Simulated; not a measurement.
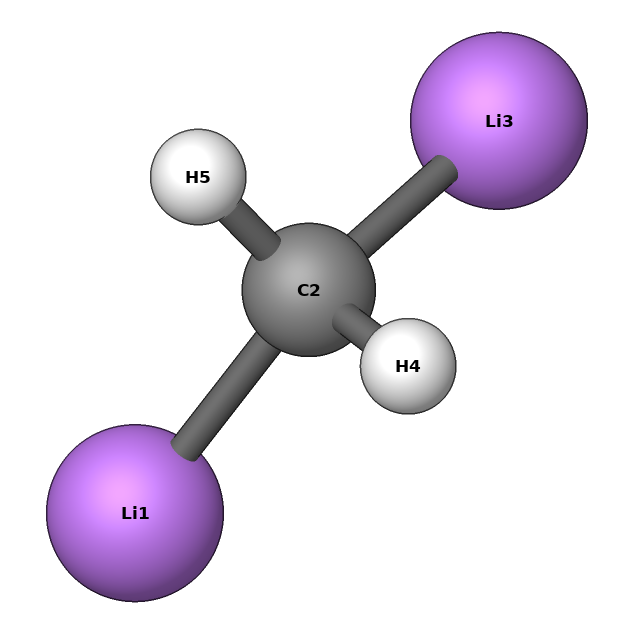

The questions are on Mulliken charges. The geometry was computed by an optimisation with PBE0-D4/def2-TZVP. No frequency run is at hand to confirm it as a minimum. Method: RKS PBE0-D4/def2-TZVP.

Give the Mulliken charges atom by atom.

```csv
atom,value (e)
Li1,0.60
C2,−1.50
Li3,0.60
H4,0.15
H5,0.15
```

Mulliken values depend strongly on the basis set and can even reverse the polarity of a bond.

Run time: the PBE0-D4/def2-TZVP relaxation behind this (5 atoms in its input) needed 1.9 s of wall time on 2 threads of AMD EPYC 9B45. The host was shared, so the time is rough. The program was a development build.
